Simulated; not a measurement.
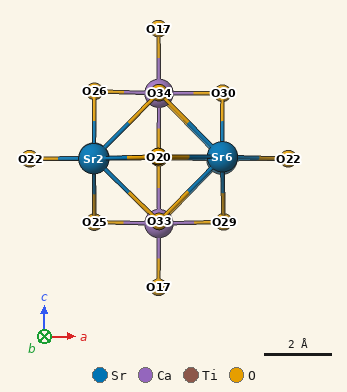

This is the input geometry for a relaxation of a defect cell of composition Sr$_{8}$Ca$_{2}$Ti$_{6}$O$_{24}$. The picture is a ball-and-stick view of the atoms within 4.2 Å of the atom that moves most (axes of the cell of the calculation (origin shifted)), seen along the b axis.

The calculation used an electronic-structure code, DFT, PBEsol, PAW, plane waves.

Input
```yaml
crystal:
  lattice:
    - [7.782821, 0.000000, 0.000000]
    - [0.000000, 7.782821, 0.000000]
    - [0.000000, 0.000000, 7.782821]
  atoms:
    - { symbol: Sr, position: [0.000539, 0.997890, 0.997281] }
    - { symbol: Sr, position: [0.999814, 0.002843, 0.497098] }
    - { symbol: Sr, position: [0.001472, 0.499076, 0.003133] }
    - { symbol: Sr, position: [0.000146, 0.496844, 0.499437] }
    - { symbol: Sr, position: [0.499813, 0.007879, 0.999680] }
    - { symbol: Sr, position: [0.497103, 0.998582, 0.504407] }
    - { symbol: Sr, position: [0.498106, 0.502756, 0.998057] }
    - { symbol: Sr, position: [0.494950, 0.498937, 0.495006] }
    - { symbol: Ca, position: [0.251522, 0.247488, 0.246281], spin: 0.167 }
    - { symbol: Ca, position: [0.251741, 0.251925, 0.749842], spin: 0.167 }
    - { symbol: Ti, position: [0.249927, 0.751038, 0.246310] }
    - { symbol: Ti, position: [0.254288, 0.751612, 0.752499] }
    - { symbol: Ti, position: [0.746035, 0.249809, 0.249933] }
    - { symbol: Ti, position: [0.749203, 0.247942, 0.749630] }
    - { symbol: Ti, position: [0.748476, 0.748678, 0.249873] }
    - { symbol: Ti, position: [0.751100, 0.743010, 0.752598] }
    - { symbol: O, position: [0.249671, 0.252147, 0.999996], spin: 0.167 }
    - { symbol: O, position: [0.250970, 0.250935, 0.500221], spin: 0.167 }
    - { symbol: O, position: [0.251578, 0.753912, 0.999503] }
    - { symbol: O, position: [0.248962, 0.751350, 0.505386] }
    - { symbol: O, position: [0.747340, 0.250460, 0.994033] }
    - { symbol: O, position: [0.751668, 0.249606, 0.497015] }
    - { symbol: O, position: [0.754282, 0.749917, 0.003718] }
    - { symbol: O, position: [0.751399, 0.745445, 0.503819] }
    - { symbol: O, position: [0.001665, 0.252193, 0.251870], spin: 0.167 }
    - { symbol: O, position: [0.002262, 0.248588, 0.757415], spin: 0.167 }
    - { symbol: O, position: [0.000968, 0.752294, 0.249670] }
    - { symbol: O, position: [0.000109, 0.751316, 0.749496] }
    - { symbol: O, position: [0.501568, 0.249830, 0.252760], spin: 0.167 }
    - { symbol: O, position: [0.497242, 0.248235, 0.750009], spin: 0.167 }
    - { symbol: O, position: [0.499818, 0.751396, 0.250470] }
    - { symbol: O, position: [0.500717, 0.748417, 0.746066] }
    - { symbol: O, position: [0.251913, 0.997911, 0.254422], spin: 0.167 }
    - { symbol: O, position: [0.251741, 0.994935, 0.752218], spin: 0.167 }
    - { symbol: O, position: [0.254697, 0.499361, 0.247171], spin: 0.167 }
    - { symbol: O, position: [0.247160, 0.501195, 0.748711], spin: 0.167 }
    - { symbol: O, position: [0.747848, 0.001136, 0.250749] }
    - { symbol: O, position: [0.749706, 0.000641, 0.754369] }
    - { symbol: O, position: [0.750478, 0.503113, 0.249349] }
    - { symbol: O, position: [0.752783, 0.499170, 0.751883] }
  symmetry: { detect: false }
kpoints:
  mp_grid: { grid: [1, 1, 1], shift: [0.25, 0.25, 0.25] }
hamiltonian:
  xc: pbesol
magnetization:
  spin_polarized: true
  initial_magnetization: 2
  spin_locking: { lock_magnetization: hard }
scf:
  occupations: { method: fermi_dirac, width: 0.01 }
relax:
  f_tol: 0.03
  max_steps: 80
  escape_saddle: false
  adjacent_minimum: "off"
output:
  forces: true
  eigenvalues: true
  populations: true
```

Run as
```bash
dft run in.yaml --threads 8 --pin off --max-ram 118750MiB --runs-dir r --events-out ev --progress --plain --backend cuda --devices 0, --max-vram 170GiB
```

Predict the outcome.

Answer. The atom that moves furthest is O18 (1.54 Å along −a). By element the largest moves are O 1.54 Å, Sr 0.34 Å, Ca 0.18 Å, Ti 0.14 Å. The cell doesn't change. Some distances before and after: O18–O22 3.886 → 1.472 Å, Sr8–O18 2.708 → 4.152 Å, Sr6–O18 2.744 → 4.149 Å, Sr2–O25 2.722 → 3.428 Å. Near contacts open, among them: Sr6–O18 (2.74 → 4.15 Å), Sr8–O18 (2.71 → 4.15 Å). Bond angles that change, for instance: Ca9–O18–Ca10 179.4° → 100.4°, Sr2–O18–Sr4 89.1° → 157.3°, O18–Ca9–O29 88.6° → 115.9°. Over 20 geometry steps the energy falls by 5.833 eV per cell of the calculation. Largest force component: 5.9 eV/Å at the start, 0.03 eV/Å at the end. Cost: 30 s on 1 × NVIDIA GB200 with 8 threads of Arm Neoverse-V2, peak memory 1.7 GiB.

History of the run:

```tsv
step	E − E(0), meV/atom	largest force component, eV/Å
0	0.00	5.9188
1	-65.30	1.8147
2	-76.49	0.7574
3	-87.52	0.8780
4	-97.72	0.9471
5	-106.93	0.6187
6	-111.01	0.5195
7	-114.11	0.6878
8	-115.98	0.4932
9	-121.63	1.1802
10	-135.82	1.6246
11	-139.86	0.9925
12	-142.32	0.3377
13	-142.91	0.6937
14	-144.53	0.2917
15	-145.28	0.1593
16	-145.47	0.2519
17	-145.64	0.1382
18	-145.71	0.0547
19	-145.77	0.0362
20	-145.83	0.0299
```

The structure at the end:

```
Sr Ca Ti O
1.0
     7.78282    0.00000    0.00000
     0.00000    7.78282    0.00000
     0.00000    0.00000    7.78282
Sr Ca Ti O
8 2 6 24
Direct
  0.99843 0.99288 0.99786
  0.99581 0.95939 0.50105
  0.99671 0.50927 0.00041
  0.99397 0.53954 0.49925
  0.49905 0.99469 0.99950
  0.51268 0.97955 0.50375
  0.49776 0.50596 0.00443
  0.51381 0.51835 0.50016
  0.24819 0.24708 0.26951
  0.24361 0.25249 0.73284
  0.25032 0.74515 0.24454
  0.25280 0.75499 0.75502
  0.75752 0.25032 0.23788
  0.75258 0.25006 0.76700
  0.74694 0.75175 0.24373
  0.74887 0.74905 0.75679
  0.31363 0.24832 0.99978
  0.05300 0.24961 0.49970
  0.24250 0.75268 0.99975
  0.26141 0.74704 0.49984
  0.68344 0.25127 0.00212
  0.86393 0.24942 0.49837
  0.76379 0.74840 0.00026
  0.74307 0.75107 0.50054
  0.98318 0.25238 0.17238
  0.97622 0.25168 0.82474
  0.00229 0.74569 0.25241
  0.99859 0.74987 0.74867
  0.53782 0.24718 0.34383
  0.52636 0.24958 0.66393
  0.50696 0.75541 0.23151
  0.50381 0.75020 0.76933
  0.25859 0.97747 0.30325
  0.25257 0.98327 0.71581
  0.27025 0.51603 0.27424
  0.25385 0.52241 0.69752
  0.75854 0.99854 0.24443
  0.74853 0.99907 0.75617
  0.75016 0.50157 0.24793
  0.74922 0.50116 0.75120
```

The end point in the same view:

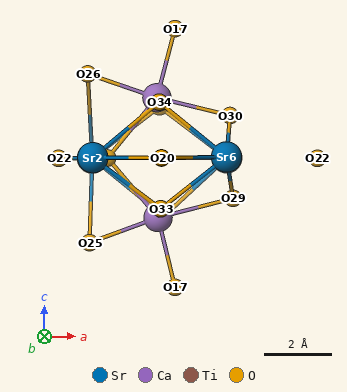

Limits of the set-up: the periodic images lie only 7.8 Å apart, so the values are limited by the cell's size.
